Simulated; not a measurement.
## Electronic structure of C$_{3}$H$_{10}$OSi (SMILES OCCC[SiH3]) in real space

```yaml
atoms:
  - { symbol: O, position_ang: [-2.0350, -0.8828, 0.2344] }
  - { symbol: C, position_ang: [-1.3175, -0.2838, -0.8275] }
  - { symbol: C, position_ang: [0.1183, -0.7939, -0.7907] }
  - { symbol: C, position_ang: [0.8651, -0.4939, 0.5212] }
  - { symbol: Si, position_ang: [1.2805, 1.3187, 0.8907] }
  - { symbol: H, position_ang: [-2.9173, -0.4942, 0.2705] }
  - { symbol: H, position_ang: [-1.3290, 0.8231, -0.7457] }
  - { symbol: H, position_ang: [-1.7644, -0.5360, -1.8113] }
  - { symbol: H, position_ang: [0.6586, -0.3684, -1.6551] }
  - { symbol: H, position_ang: [0.0895, -1.8862, -0.9493] }
  - { symbol: H, position_ang: [0.2776, -0.8893, 1.3668] }
  - { symbol: H, position_ang: [1.8249, -1.0402, 0.5324] }
  - { symbol: H, position_ang: [0.0602, 2.1562, 1.0987] }
  - { symbol: H, position_ang: [2.1093, 1.3987, 2.1312] }
  - { symbol: H, position_ang: [2.0575, 1.9213, -0.2370] }
```

Level of theory: RKS B3LYP/def2-SVP.

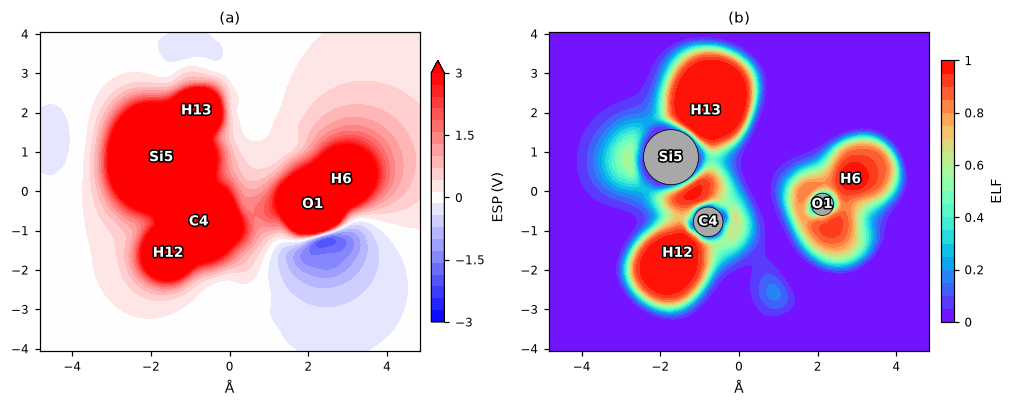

Figure 1. (a) molecular electrostatic potential; (b) electron localisation function on the plane of atoms Si5, C4 and H12. Grey discs cover the atomic cores in the ELF map.

Q: Interpret the plot.

A: Atoms in the plane: O, C, Si and H. C–Si (1.90 Å): the ELF peaks at about 0.95 between the atoms; a covalent bond. O–H (0.96 Å): the ELF climbs to about 1 towards the hydrogen, as it does in any bond to H; a covalent bond by its length. C–H (1.10 Å): the ELF climbs to about 1 towards the hydrogen; an ordinary covalent bond to hydrogen. Si–H (1.49 Å): the ELF climbs to about 1 towards the hydrogen. The ELF also peaks beside O1, away from the bonds: lone-pair regions. In this plane, outside the dense part of the molecule, the potential is most negative (−1.8 V) near O1.

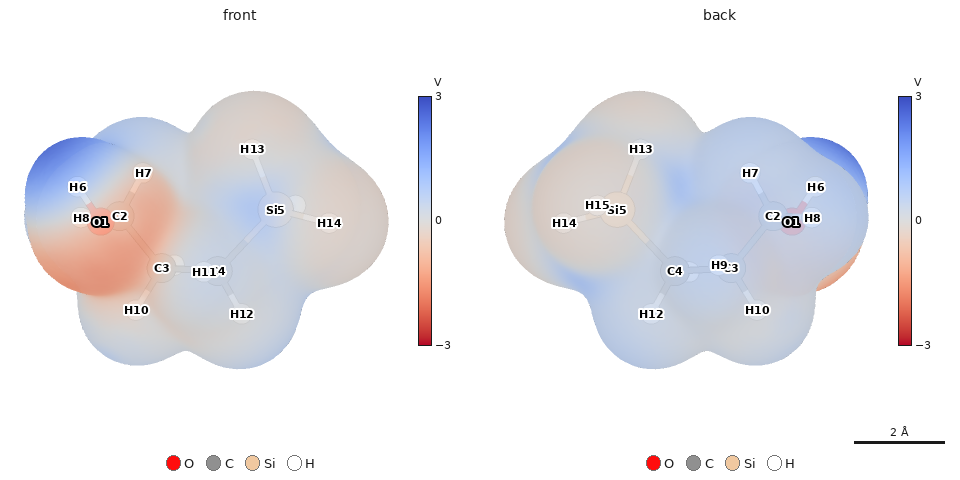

Figure 2. The molecular electrostatic potential painted on the density surface at 0.002 e/bohr³, seen from the front and from behind; the colour scale runs from red (negative) to blue (positive).

Q: Describe the electrostatic potential map.

A: The most negative region (about −1.5 V, or −35 kcal/mol for a unit charge) lies over O1, the most positive (about +2.3 V, or +53 kcal/mol for a unit charge) over H6. O1 is a likely acceptor of a hydrogen bond.

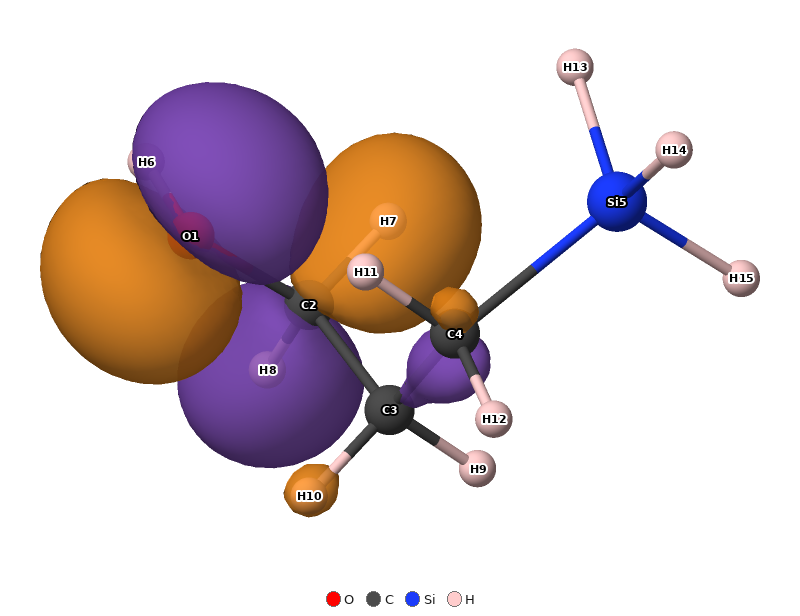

Figure 3. The HOMO at ±0.1 Å⁻³ᐟ² (orange and purple are the two phases), seen at a tilt.

Q: Where does this orbital lie, and at what energy?

A: It lies mainly on O1 (about 65 %), C2 (about 15 %), H8 (about 10 %) and H7 (about 5 %). Its energy is −7.39 eV.

The B3LYP/def2-SVP relaxation behind this (15 atoms in its input) took 43 s of wall time on 2 threads of Intel Xeon Platinum 8259CL (Skylake/Cascade Lake), with a peak memory of 0.32 GiB. The command was `dft run input.yaml --threads 2 --pin off --max-ram 3072MiB --backend cpu --events-out ev --progress --plain --runs-dir out`. The host was shared with other jobs. The program was a development build.
